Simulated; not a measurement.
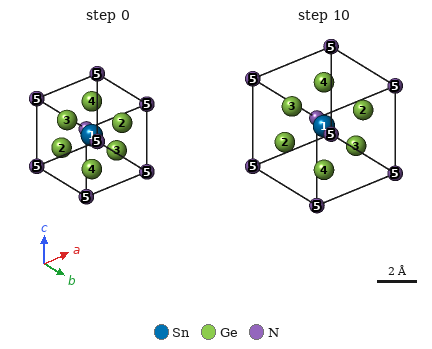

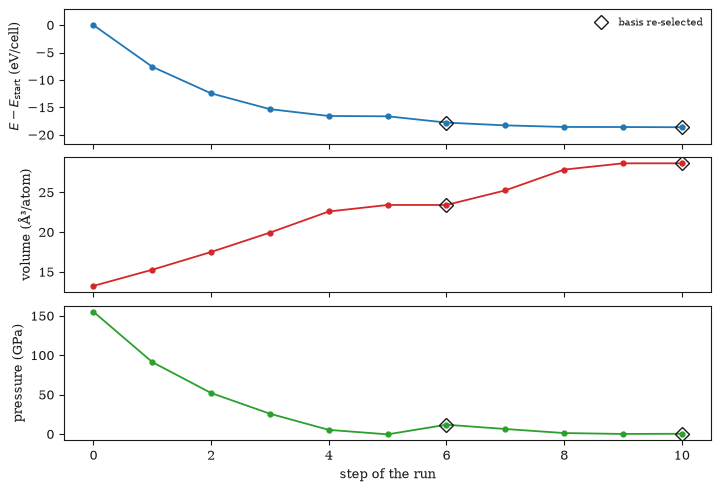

First and last geometry of a relaxation of a crystal of SnGe₃N (a generated structure, set up in Pm-3m) (coarse preliminary run), with the history of the run. The picture is a ball-and-stick view of the cell of the calculation, seen from a free direction.

The calculation used an electronic-structure code, DFT PBE, scalar-relativistic, plane waves, PAW. (plane-wave cutoff 420 eV; k-point mesh 6 × 6 × 6; occupations gaussian; smearing width 0.1 eV; no spin polarisation; cell and atoms relaxed; force threshold 0.05 eV/Å; at most 80 steps)

> What do the curves and the structures tell?

It converged. After 8 accepted moves (10 points after the start) the energy has fallen by 18.622 eV per cell of the calculation. All forces vanish by symmetry, so only the cell relaxes. The pressure goes from 155.19 to 0.46 GPa. The SCF was repeated twice at an unchanged geometry on a basis and grid sized afresh for the cell, which shifted the energy by 1.143 eV per cell of the calculation at most. No atom moves by more than 0.005 Å relative to the cell. The volume changes by +116.4 %, with a = b = c 4.045 → 5.232 Å (+29.3 %). Near-neighbour distances that change, for instance: Sn1–Ge2 2.023 → 2.616 Å. The space group stays Pm-3m (No. 221).

A run of the PBE cell relaxation behind this (5 atoms in its input) took 65 s on one thread (processor not recorded). The program was a development build.
